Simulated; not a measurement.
# Phonon sideband

A model of a colour centre with displaced harmonic modes; the modes are chosen for illustration and stand for no material. The left panel shows one vibration and how strongly an electronic transition excites it, the right one the spectrum that follows, at 77 K, 200 K and 600 K. The transition without any vibration lies at 3.023 eV (dashed).

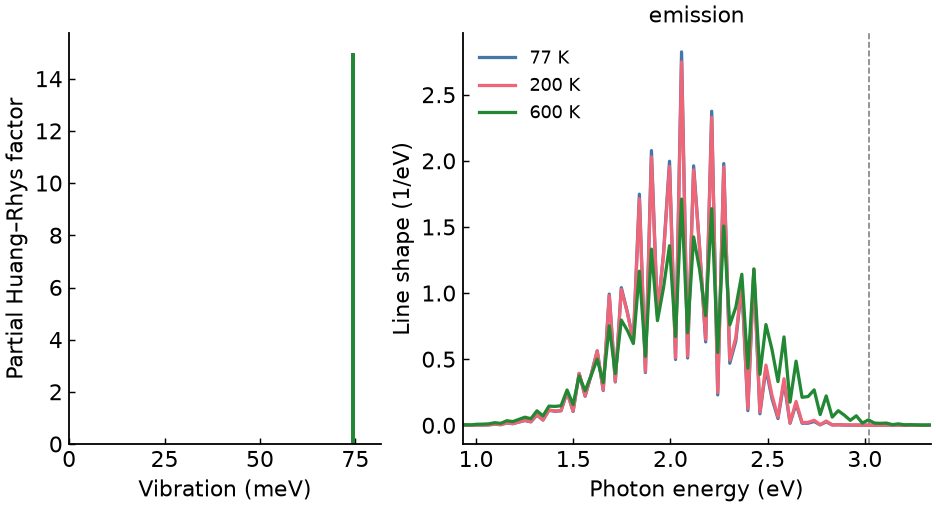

The Huang–Rhys factor is 15.00, the mean number of quanta that the transition leaves behind at low temperature, and the relaxation energy 1.11 eV. At absolute zero the zero-phonon line has a share exp(−15.00) = 3.1 × 10⁻⁷ of the line shape, before the factor of the photon energy that emission and absorption add, so the spectrum is all sideband.

Unless a measurement is named, the values are calculated.

The run (sum-sidebands (post-processing)) took 1.7 s on 1 thread of Arm Neoverse N1, shared host.
